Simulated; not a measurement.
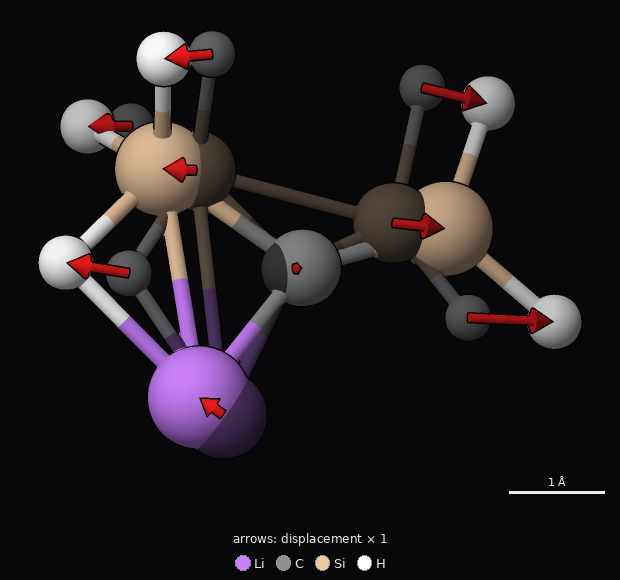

This is a relaxation of CH5LiSi2. The starting structure is drawn faded, the final one solid; red arrows show the displacements, at their true length. The two geometries are superimposed by the best rigid fit.

The picture is a ball-and-stick view, seen from a free direction.



The calculation used an electronic-structure code, RKS PBE-D4/def2-SVP. (force threshold 0.03 eV/Å; at most 250 steps)

Describe the change and its energy.

After 10 geometry steps the energy has fallen by 13.402 eV. Largest force component: 32 eV/Å at the start, 0.027 eV/Å at the end. The largest move after the best rigid fit is that of an H atom, 0.96 Å. By element the largest moves are H 0.96 Å, Si 0.59 Å, Li 0.32 Å, C 0.10 Å. Some distances before and after: Si–Si 2.224 → 3.180 Å, C–Si 1.274 → 1.709 Å, C–Si 1.461 → 1.821 Å, H–Si 1.274 → 1.508 Å. Bonds break: Si–Si (2.22 → 3.18 Å). Bond angles that change, for instance: C–Li–H 60.7° → 84.6°, Li–H–Si 112.5° → 89.0°, Li–C–Si 107.0° → 84.2°.

Time and hardware: the run behind this (9 atoms in its input) needed 16 s (wall time) on 2 threads of Intel Xeon at 2.6 GHz. The command was `dft run in.yaml --threads 2 --pin off --events-out ev --progress --plain --max-ram 4352MiB`. The host was shared with other jobs. The program was a development build.
